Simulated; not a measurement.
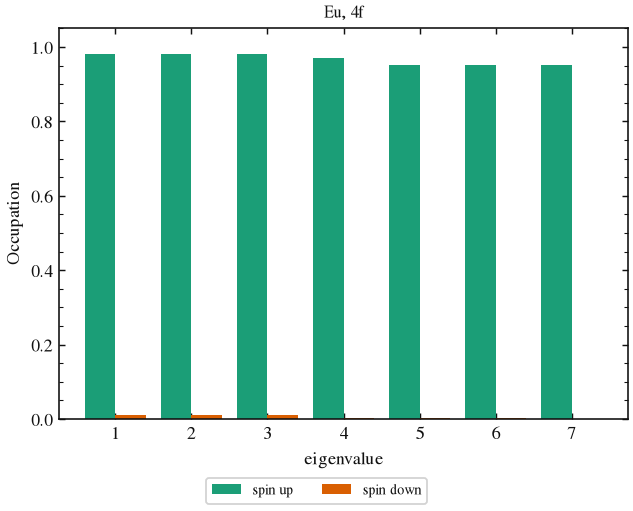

Eigenvalues of the local occupation matrix of the f shell (Löwdin-orthogonalised atomic projectors). System: EuO, space group Fm-3m (No. 225), 2 atoms in the cell. DFT PBE, scalar-relativistic, plane waves, PAW, spin-polarised, 6×6×6 k mesh, 420 eV cutoff, Gaussian smearing of 0.1 eV.

Counting eigenvalues over 0.6 as filled, Eu has 7 filled f states (f⁷), 7 up and 0 down; the eigenvalues sum to 6.8.

The run may have settled in a state above the lowest, so this need not be the ground state. The k mesh is coarse for this system. Spin-orbit coupling is left out, which matters for Eu. Open shells can settle in several states, and this one need not be the lowest.

The PBE single point behind this (2 atoms in its input) took 0.47 s of wall time on 8 threads of Intel Xeon 6975P-C (Granite Rapids), with a peak memory of 0.37 GiB. The host was shared, and the program was a development build.
